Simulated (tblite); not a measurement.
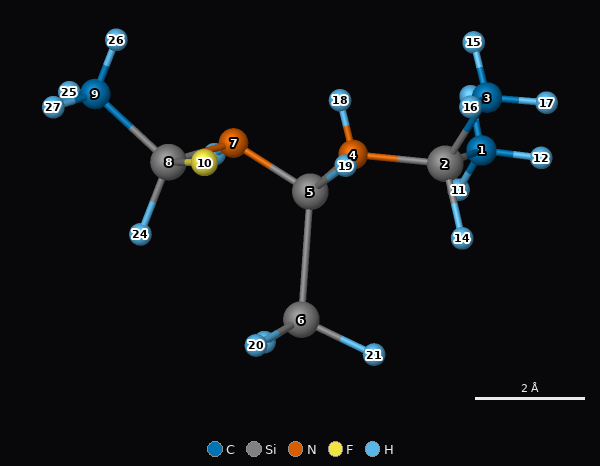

*The starting structure (ball-and-stick view, seen at a tilt; atoms are numbered from 1 in the order of the input).*

Bond lengths as drawn: C–H 1.08 to 1.11 Å, C–Si 1.85 to 1.87 Å, F–Si 1.60 Å, H–N 1.00 to 1.03 Å, H–Si 1.47 to 1.50 Å, N–Si 1.69 to 1.71 Å and Si–Si 2.37 Å.

**Run report: C$_{3}$H$_{17}$FN$_{2}$Si$_{4}$, geometry relaxation**

System: C$_{3}$H$_{17}$FN$_{2}$Si$_{4}$, SMILES C[SiH](C)N[Si@H]([SiH3])N[Si@H](C)F.
Method: GFN2-xTB geometry optimisation, gas phase (tblite 0.8.0).

### Input
```
{"job": {"xc": "GFN2-xTB", "basis": "xTB", "kind": "relax"}, "charge": 0, "multiplicity": 1}
C     -3.304500    -0.476900    -1.990000
Si    -2.388700    -0.192100    -0.410800
C     -2.893300    -1.454300     0.868500
N     -0.714800    -0.263500    -0.731300
Si     0.238500     0.467000     0.477400
Si     0.254200     2.831000     0.396900
N      1.646600    -0.346800     0.000600
Si     2.990000     0.074900     0.952800
C      4.388300    -1.100900     0.690200
F      2.565400     0.046000     2.497000
H     -3.039300     0.269100    -2.743200
H     -4.396400    -0.403900    -1.824100
H     -3.106900    -1.464100    -2.391300
H     -2.707000     1.164500     0.076400
H     -2.635000    -2.454800     0.552900
H     -2.438000    -1.263000     1.848900
H     -3.985800    -1.423200     1.015000
H     -0.417400    -1.247100    -0.770100
H     -0.181600    -0.049700     1.793900
H      1.233400     3.357700     1.406900
H     -1.092200     3.398400     0.694600
H      0.702500     3.285200    -0.947900
H      1.835900    -0.122200    -0.955900
H      3.373300     1.435400     0.563900
H      4.704800    -1.106700    -0.354100
H      4.096800    -2.121500     0.970500
H      5.251200    -0.811900     1.296100
```

The first line tells a small driver script what to run in tblite; the rest is the geometry in Å.

Hardware: 1 CPU thread, shared host.

Launched with:
```bash
OMP_NUM_THREADS=1 python <driver script> task.json out
```

### Output
```
step      E/eV     max force
  0    -889.71828    2.060
  1    -889.86415    0.769
  2    -889.92146    0.582
  3    -890.00035    0.857
  4    -890.07893    1.132
  5    -890.15872    0.863
  6    -890.22543    0.531
  7    -890.27191    0.382
  8    -890.31145    0.515
  9    -890.34900    0.550
 10    -890.37446    0.436
 11    -890.39263    0.273
 12    -890.40457    0.257
 13    -890.41245    0.271
 14    -890.42005    0.236
 15    -890.43178    0.211
 16    -890.44067    0.179
 17    -890.44775    0.154
 18    -890.45262    0.154
 19    -890.45592    0.118
 20    -890.45926    0.127
 21    -890.46318    0.128
 22    -890.46712    0.139
 23    -890.47050    0.126
 24    -890.47317    0.110
 25    -890.47533    0.104
 26    -890.47739    0.088
 27    -890.47959    0.099
 28    -890.48148    0.083
 29    -890.48279    0.067
 30    -890.48396    0.072
 31    -890.48548    0.104
 32    -890.48732    0.119
 33    -890.48901    0.082
 34    -890.49016    0.062
 35    -890.49104    0.068
 36    -890.49203    0.074
 37    -890.49315    0.103
 38    -890.49411    0.074
 39    -890.49495    0.074
 40    -890.49569    0.067
 41    -890.49656    0.077
 42    -890.49720    0.064
 43    -890.49765    0.058
 44    -890.49791    0.039
 45    -890.49791    0.039
 46    -890.49804    0.028
 47    -890.49834    0.032
 48    -890.49849    0.037
 49    -890.49878    0.030
 50    -890.49897    0.030
 51    -890.49922    0.036
 52    -890.49949    0.041
 53    -890.49980    0.045
 54    -890.50008    0.032
 55    -890.50033    0.032
 56    -890.50063    0.036
 57    -890.50100    0.056
 58    -890.50142    0.054
 59    -890.50182    0.037
 60    -890.50216    0.038
 61    -890.50245    0.034
 62    -890.50274    0.043
 63    -890.50308    0.037
 64    -890.50346    0.049
 65    -890.50386    0.048
 66    -890.50426    0.036
 67    -890.50468    0.042
 68    -890.50513    0.043
 69    -890.50561    0.049
 70    -890.50609    0.057
 71    -890.50657    0.057
 72    -890.50708    0.047
 73    -890.50762    0.061
 74    -890.50826    0.058
 75    -890.50892    0.069
 76    -890.50946    0.054
 77    -890.50992    0.040
 78    -890.51026    0.043
 79    -890.51057    0.039
 80    -890.51094    0.048
 81    -890.51137    0.056
 82    -890.51173    0.041
 83    -890.51195    0.026
 84    -890.51211    0.027
 85    -890.51231    0.035
 86    -890.51255    0.043
 87    -890.51277    0.029
 88    -890.51293    0.029
 89    -890.51307    0.027
 90    -890.51325    0.039
 91    -890.51343    0.035
 92    -890.51357    0.021
 93    -890.51367    0.030
 94    -890.51377    0.032
 95    -890.51388    0.026
 96    -890.51398    0.020
 97    -890.51407    0.022
 98    -890.51417    0.033
 99    -890.51429    0.032
100    -890.51441    0.026
101    -890.51453    0.022
102    -890.51464    0.032
103    -890.51478    0.045
104    -890.51498    0.045
105    -890.51522    0.042
106    -890.51545    0.047
107    -890.51564    0.038
108    -890.51582    0.024
109    -890.51600    0.030
110    -890.51619    0.037
111    -890.51636    0.035
112    -890.51652    0.033
113    -890.51674    0.042
114    -890.51702    0.056
115    -890.51733    0.041
116    -890.51763    0.044
117    -890.51791    0.048
118    -890.51815    0.050
119    -890.51835    0.059
120    -890.51870    0.054
121    -890.51905    0.051
122    -890.51939    0.041
123    -890.51979    0.052
124    -890.52032    0.069
125    -890.52094    0.092
126    -890.52161    0.088
127    -890.52234    0.094
128    -890.52320    0.066
129    -890.52234    0.328
130    -890.52450    0.071
131    -890.52510    0.081
132    -890.52607    0.134
133    -890.52701    0.046
134    -890.52761    0.043
135    -890.52837    0.056
136    -890.52861    0.042
137    -890.52896    0.040
138    -890.52978    0.069
139    -890.53013    0.050
140    -890.53053    0.037
141    -890.53093    0.046
142    -890.53144    0.053
143    -890.53205    0.067
144    -890.53287    0.063
145    -890.53388    0.085
146    -890.53477    0.060
147    -890.53548    0.056
148    -890.53596    0.052
149    -890.53642    0.050
150    -890.53704    0.048
151    -890.53769    0.043
152    -890.53815    0.045
153    -890.53852    0.037
154    -890.53886    0.037
155    -890.53922    0.034
156    -890.53958    0.038
157    -890.53987    0.040
158    -890.54010    0.032
159    -890.54032    0.033
160    -890.54060    0.030
161    -890.54086    0.029
162    -890.54108    0.030
163    -890.54125    0.021
164    -890.54141    0.025
165    -890.54159    0.027
166    -890.54178    0.032
167    -890.54195    0.029
168    -890.54208    0.025
169    -890.54218    0.022
170    -890.54226    0.020
171    -890.54235    0.018
172    -890.54245    0.018
173    -890.54255    0.018
174    -890.54263    0.016
175    -890.54271    0.021
176    -890.54279    0.018
177    -890.54288    0.022
178    -890.54297    0.023
179    -890.54306    0.020
180    -890.54315    0.020
181    -890.54322    0.018
182    -890.54329    0.017
183    -890.54335    0.018
184    -890.54340    0.017
185    -890.54345    0.014
186    -890.54349    0.013
187    -890.54354    0.017
188    -890.54358    0.020
189    -890.54364    0.018
190    -890.54368    0.017
191    -890.54372    0.016
192    -890.54376    0.017
193    -890.54380    0.017
194    -890.54384    0.011
195    -890.54388    0.015
196    -890.54392    0.014
197    -890.54396    0.019
198    -890.54401    0.019
199    -890.54406    0.015
200    -890.54411    0.017
201    -890.54417    0.019
202    -890.54423    0.021
203    -890.54431    0.021
204    -890.54437    0.017
205    -890.54442    0.012
206    -890.54446    0.013
207    -890.54451    0.017
208    -890.54457    0.023
209    -890.54465    0.022
210    -890.54473    0.021
211    -890.54480    0.021
212    -890.54486    0.015
213    -890.54492    0.017
214    -890.54498    0.015
215    -890.54505    0.017
216    -890.54514    0.020
217    -890.54523    0.022
218    -890.54530    0.016
219    -890.54535    0.011
220    -890.54539    0.013
221    -890.54544    0.017
222    -890.54551    0.022
223    -890.54559    0.019
224    -890.54566    0.017
225    -890.54572    0.017
226    -890.54579    0.026
227    -890.54589    0.026
228    -890.54598    0.020
229    -890.54606    0.023
230    -890.54614    0.023
231    -890.54623    0.028
232    -890.54633    0.027
233    -890.54642    0.019
234    -890.54650    0.016
235    -890.54657    0.025
236    -890.54665    0.027
237    -890.54672    0.021
238    -890.54676    0.014
239    -890.54680    0.011
240    -890.54682    0.014
241    -890.54685    0.015
242    -890.54688    0.011
243    -890.54690    0.009
244    -890.54691    0.009
245    -890.54694    0.014
246    -890.54696    0.015
247    -890.54699    0.011
248    -890.54701    0.011
249    -890.54704    0.009
250    -890.54706    0.011
251    -890.54710    0.011
252    -890.54713    0.012
253    -890.54717    0.013
254    -890.54722    0.014
255    -890.54727    0.015
256    -890.54730    0.012
257    -890.54732    0.009
258    -890.54735    0.012
259    -890.54739    0.014
260    -890.54743    0.012
261    -890.54746    0.010
262    -890.54749    0.011
263    -890.54751    0.012
264    -890.54755    0.015
265    -890.54758    0.014
266    -890.54761    0.010
267    -890.54763    0.012
268    -890.54766    0.012
269    -890.54770    0.016
270    -890.54776    0.019
271    -890.54783    0.016
272    -890.54789    0.018
273    -890.54794    0.016
274    -890.54800    0.021
275    -890.54810    0.026
276    -890.54820    0.025
277    -890.54829    0.018
278    -890.54835    0.013
279    -890.54844    0.023
280    -890.54855    0.027
281    -890.54865    0.021
282    -890.54872    0.016
283    -890.54876    0.014
284    -890.54880    0.015
285    -890.54885    0.018
286    -890.54892    0.016
287    -890.54898    0.020
288    -890.54904    0.019
289    -890.54909    0.021
290    -890.54915    0.019
291    -890.54919    0.011
292    -890.54922    0.013
293    -890.54925    0.013
294    -890.54929    0.014
295    -890.54932    0.011
296    -890.54935    0.013
297    -890.54938    0.012
298    -890.54942    0.013
299    -890.54945    0.012
300    -890.54947    0.010
301    -890.54949    0.009
302    -890.54952    0.012
303    -890.54956    0.019
304    -890.54959    0.018
305    -890.54962    0.012
306    -890.54965    0.013
307    -890.54969    0.012
308    -890.54974    0.021
309    -890.54978    0.019
310    -890.54981    0.011
311    -890.54984    0.009
312    -890.54987    0.011
313    -890.54990    0.012
314    -890.54993    0.011
315    -890.54996    0.013
316    -890.54999    0.014
317    -890.55003    0.018
318    -890.55007    0.015
319    -890.55011    0.013
320    -890.55015    0.012
321    -890.55019    0.017
322    -890.55024    0.019
323    -890.55029    0.014
324    -890.55033    0.017
325    -890.55038    0.015
326    -890.55046    0.030
327    -890.55059    0.042
328    -890.55076    0.040
329    -890.55092    0.032
330    -890.55102    0.021
331    -890.55110    0.023
332    -890.55118    0.027
333    -890.55132    0.034
334    -890.55144    0.025
335    -890.55154    0.022
336    -890.55168    0.024
337    -890.55183    0.025
338    -890.55198    0.027
339    -890.55208    0.035
340    -890.55224    0.032
341    -890.55246    0.028
342    -890.55271    0.031
343    -890.55296    0.032
344    -890.55321    0.037
345    -890.55354    0.032
346    -890.55371    0.037
347    -890.55405    0.057
348    -890.55428    0.047
349    -890.55464    0.026
350    -890.55485    0.032
351    -890.55498    0.035
352    -890.55514    0.026
353    -890.55537    0.023
354    -890.55555    0.022
355    -890.55567    0.021
356    -890.55576    0.020
357    -890.55587    0.024
358    -890.55599    0.022
359    -890.55610    0.019
360    -890.55619    0.018
361    -890.55627    0.018
362    -890.55635    0.016
363    -890.55643    0.017
364    -890.55650    0.017
365    -890.55656    0.016
366    -890.55662    0.017
367    -890.55667    0.016
368    -890.55673    0.019
369    -890.55680    0.025
370    -890.55690    0.023
371    -890.55698    0.015
372    -890.55704    0.013
373    -890.55710    0.014
374    -890.55717    0.023
375    -890.55726    0.025
376    -890.55733    0.017
377    -890.55738    0.014
378    -890.55742    0.013
379    -890.55748    0.019
380    -890.55754    0.019
381    -890.55760    0.015
382    -890.55764    0.011
383    -890.55767    0.014
384    -890.55772    0.015
385    -890.55777    0.019
386    -890.55783    0.019
387    -890.55789    0.022
388    -890.55795    0.026
389    -890.55802    0.020
390    -890.55808    0.018
391    -890.55815    0.020
392    -890.55822    0.025
393    -890.55830    0.020
394    -890.55837    0.017
395    -890.55842    0.016
396    -890.55847    0.019
397    -890.55851    0.019
398    -890.55857    0.017
399    -890.55863    0.015
400    -890.55868    0.016
401    -890.55873    0.018
402    -890.55878    0.015
403    -890.55883    0.015
404    -890.55888    0.015
405    -890.55893    0.019
406    -890.55898    0.016
407    -890.55902    0.013
408    -890.55905    0.012
409    -890.55909    0.015
410    -890.55913    0.015
411    -890.55917    0.013
412    -890.55920    0.010
413    -890.55923    0.010
414    -890.55926    0.011
415    -890.55929    0.013
416    -890.55932    0.010
417    -890.55935    0.010
418    -890.55937    0.012
419    -890.55939    0.012
420    -890.55941    0.015
421    -890.55943    0.013
422    -890.55944    0.007
423    -890.55946    0.011
424    -890.55948    0.011
425    -890.55950    0.012
426    -890.55952    0.011
427    -890.55954    0.010
428    -890.55955    0.010
429    -890.55957    0.010
430    -890.55959    0.012
431    -890.55961    0.010
432    -890.55964    0.012
433    -890.55966    0.015
434    -890.55969    0.014
435    -890.55971    0.009
436    -890.55972    0.008
437    -890.55974    0.009
438    -890.55976    0.010
439    -890.55977    0.010
440    -890.55979    0.006
441    -890.55980    0.005
442    -890.55981    0.006
443    -890.55982    0.007
444    -890.55983    0.006
445    -890.55983    0.005
446    -890.55984    0.006
447    -890.55985    0.007
448    -890.55987    0.009
449    -890.55988    0.011
450    -890.55989    0.008
451    -890.55990    0.006
452    -890.55991    0.007
453    -890.55992    0.009
454    -890.55994    0.011
455    -890.55995    0.008
456    -890.55996    0.007
457    -890.55996    0.007
458    -890.55997    0.008
459    -890.55998    0.006
460    -890.55998    0.007
461    -890.55999    0.005
462    -890.55999    0.006
463    -890.56000    0.006
464    -890.56000    0.005
465    -890.56001    0.004
466    -890.56001    0.005
467    -890.56002    0.005
468    -890.56002    0.004
469    -890.56002    0.004
470    -890.56003    0.004
```

### Trajectory as extended XYZ (Å, eV, eV/Å), 4 of the 12 frames kept, from step=0 to step=470
```
27
Properties=species:S:1:pos:R:3:forces:R:3 step=0 energy=-889.71828
C    -3.3045   -0.4769   -1.9900   -1.0920   0.0500  -0.8650
Si   -2.3887   -0.1921   -0.4108   -0.5560   0.8160   0.3980
C    -2.8933   -1.4543    0.8685   -0.7680  -0.0840   0.8470
N    -0.7148   -0.2635   -0.7313   -0.1660  -0.9410  -0.3530
Si    0.2385    0.4670    0.4774   -0.9870   1.5630   0.9080
Si    0.2542    2.8310    0.3969    0.0240  -0.6100   0.1450
N     1.6466   -0.3468    0.0006    1.1660  -0.2520   0.1130
Si    2.9900    0.0749    0.9528    0.4710   0.6810   0.0340
C     4.3883   -1.1009    0.6902    0.7290  -0.7700  -0.0010
F     2.5654    0.0460    2.4970   -0.0480   0.0940   0.0690
H    -3.0393    0.2691   -2.7432   -0.0810  -0.2660   0.1240
H    -4.3964   -0.4039   -1.8241    0.6260  -0.0420  -0.1440
H    -3.1069   -1.4641   -2.3913   -0.0220   0.0040  -0.1560
H    -2.7070    1.1645    0.0764    0.0950  -0.0630  -0.0090
H    -2.6350   -2.4548    0.5529    0.0440  -0.1940   0.0600
H    -2.4380   -1.2630    1.8489   -0.0970  -0.1230  -0.3920
H    -3.9858   -1.4232    1.0150    0.4640  -0.1220  -0.0010
H    -0.4174   -1.2471   -0.7701   -0.1600   0.5330  -0.4500
H    -0.1816   -0.0497    1.7939    0.2870   0.0210   0.0420
H     1.2334    3.3577    1.4069   -0.3790  -0.0690  -0.4070
H    -1.0922    3.3984    0.6946    0.4550  -0.0520  -0.1240
H     0.7025    3.2852   -0.9479   -0.1210   0.0850   0.3320
H     1.8359   -0.1222   -0.9559    0.0600  -0.3710  -0.5020
H     3.3733    1.4354    0.5639    0.0400   0.0780   0.3850
H     4.7048   -1.1067   -0.3541   -0.0280  -0.0900   0.2320
H     4.0968   -2.1215    0.9705    0.2280   0.2850  -0.1330
H     5.2512   -0.8119    1.2961   -0.1830  -0.1590  -0.1500
27
Properties=species:S:1:pos:R:3:forces:R:3 step=170 energy=-890.54226
C    -3.1861   -0.7676   -2.2157   -0.0020  -0.0060  -0.0010
Si   -2.6056   -0.1408   -0.5193   -0.0050   0.0070  -0.0080
C    -3.3263   -1.1667    0.9040    0.0040   0.0000  -0.0010
N    -0.8776   -0.2745   -0.5030   -0.0050   0.0030  -0.0030
Si    0.1980    0.3379    0.7176    0.0030  -0.0010   0.0040
Si    0.2239    2.6351    0.8666    0.0020   0.0060  -0.0060
N     1.7581   -0.2511    0.1995    0.0030   0.0110   0.0010
Si    3.3073    0.3033    0.6852    0.0080   0.0000  -0.0010
C     4.6038   -1.0633    0.5457   -0.0080   0.0030  -0.0050
F     3.1866    0.7442    2.2373    0.0020   0.0030   0.0010
H    -2.7831   -0.1540   -3.0157   -0.0010  -0.0070   0.0000
H    -4.2675   -0.7331   -2.2937   -0.0030  -0.0010   0.0110
H    -2.8772   -1.7926   -2.3975    0.0010  -0.0060   0.0010
H    -3.0049    1.2686   -0.3438    0.0080   0.0130  -0.0010
H    -3.0418   -2.2118    0.8290   -0.0040  -0.0120   0.0000
H    -2.9649   -0.7975    1.8580    0.0080   0.0040   0.0050
H    -4.4106   -1.1179    0.9223   -0.0020  -0.0040  -0.0070
H    -0.4581   -0.4460   -1.4017    0.0180   0.0020  -0.0090
H    -0.1863   -0.3882    1.9426   -0.0040   0.0030   0.0070
H     1.2880    3.1608    1.7267   -0.0020   0.0020  -0.0010
H    -1.0365    3.1631    1.4115    0.0030  -0.0080  -0.0010
H     0.3885    3.3174   -0.4293    0.0010   0.0040   0.0140
H     1.7404   -1.1159   -0.3153   -0.0100   0.0000  -0.0060
H     3.6793    1.5453    0.0173   -0.0100   0.0000   0.0070
H     4.7643   -1.3526   -0.4879    0.0040  -0.0130   0.0080
H     4.3128   -1.9510    1.1006    0.0010   0.0020  -0.0050
H     5.5558   -0.7246    0.9427   -0.0080  -0.0040  -0.0040
27
Properties=species:S:1:pos:R:3:forces:R:3 step=299 energy=-890.54945
C    -3.1653   -1.0232   -2.1990    0.0000  -0.0030  -0.0020
Si   -2.5904   -0.0908   -0.6461    0.0020  -0.0030  -0.0110
C    -3.2502   -0.9037    0.9330    0.0020   0.0060  -0.0030
N    -0.8590   -0.1600   -0.6211    0.0010  -0.0010  -0.0040
Si    0.2029    0.3367    0.6650    0.0030  -0.0020  -0.0030
Si    0.1613    2.5965    1.1015   -0.0040   0.0020   0.0000
N     1.7699   -0.1523    0.0688    0.0010  -0.0050  -0.0050
Si    3.3222    0.3001    0.6424   -0.0020   0.0000  -0.0010
C     4.5510   -1.1293    0.5089    0.0010   0.0010   0.0000
F     3.1414    0.6832    2.2029    0.0020  -0.0030  -0.0010
H    -2.8169   -0.5351   -3.1042    0.0010  -0.0030   0.0020
H    -4.2487   -1.0615   -2.2472    0.0020   0.0050  -0.0010
H    -2.8002   -2.0460   -2.2142    0.0020   0.0020   0.0030
H    -3.0557    1.3099   -0.7062    0.0030  -0.0010   0.0050
H    -2.8267   -1.8929    1.0770   -0.0060   0.0050   0.0030
H    -2.9977   -0.3076    1.8036    0.0050  -0.0030   0.0040
H    -4.3306   -1.0052    0.9046    0.0000  -0.0010   0.0050
H    -0.4306   -0.2082   -1.5316   -0.0010  -0.0040   0.0040
H    -0.1482   -0.5401    1.7977   -0.0040  -0.0050   0.0000
H     1.1446    3.0270    2.0993   -0.0020  -0.0020  -0.0030
H    -1.1533    3.0080    1.6196    0.0020   0.0050  -0.0010
H     0.3890    3.4538   -0.0747    0.0000  -0.0020   0.0070
H     1.7543   -0.9082   -0.5959   -0.0040   0.0000   0.0020
H     3.7870    1.5483    0.0475    0.0010   0.0040   0.0030
H     4.7012   -1.4330   -0.5223    0.0000   0.0010   0.0010
H     4.2109   -1.9985    1.0653   -0.0050   0.0020  -0.0020
H     5.5181   -0.8416    0.9091    0.0000   0.0040   0.0000
27
Properties=species:S:1:pos:R:3:forces:R:3 step=470 energy=-890.56003
C    -3.1839   -1.2667   -2.1134    0.0000   0.0010   0.0000
Si   -2.5329   -0.0375   -0.8180    0.0010   0.0000  -0.0010
C    -3.3153   -0.3312    0.8813    0.0010   0.0000   0.0010
N    -0.8236   -0.2791   -0.6689    0.0010   0.0000   0.0010
Si    0.2103    0.1149    0.6725    0.0010   0.0000   0.0010
Si    0.0327    2.3050    1.3555    0.0010   0.0030   0.0000
N     1.8069   -0.2055    0.0407   -0.0010   0.0000   0.0000
Si    3.3154    0.3145    0.6692   -0.0020   0.0000   0.0000
C     4.6765   -0.9464    0.3134   -0.0010   0.0010   0.0000
F     3.1278    0.4369    2.2708    0.0010   0.0000   0.0000
H    -2.7234   -1.1007   -3.0825    0.0010   0.0010   0.0000
H    -4.2563   -1.1615   -2.2417    0.0010  -0.0030   0.0000
H    -2.9857   -2.2954   -1.8267   -0.0010   0.0010   0.0010
H    -2.8161    1.3429   -1.2599   -0.0030   0.0020  -0.0010
H    -3.0966   -1.3268    1.2540    0.0010  -0.0020   0.0000
H    -2.9311    0.3810    1.6041    0.0000   0.0020   0.0010
H    -4.3945   -0.2199    0.8476   -0.0010   0.0000  -0.0020
H    -0.3574   -0.5426   -1.5213   -0.0030   0.0000  -0.0010
H    -0.0610   -0.9043    1.7089    0.0000   0.0000  -0.0010
H     0.7916    2.5886    2.5776    0.0000   0.0000  -0.0020
H    -1.3619    2.6659    1.6580    0.0010  -0.0010  -0.0010
H     0.4772    3.3057    0.3720    0.0000  -0.0030   0.0020
H     1.8508   -0.8729   -0.7110    0.0000   0.0000   0.0020
H     3.6415    1.6797    0.2729    0.0010   0.0000   0.0010
H     4.8519   -1.0565   -0.7520    0.0000   0.0000  -0.0010
H     4.4253   -1.9254    0.7123    0.0000   0.0000  -0.0010
H     5.6118   -0.6361    0.7684    0.0010   0.0000   0.0010
```

### Key numbers

| quantity | value |
| --- | --- |
| outcome | converged |
| total energy | −890.5600 eV |
| wall time | 11 s |
| peak memory | 0.27 GiB |

Hardware used: one thread of Arm Neoverse N1. The machine was shared with other jobs.
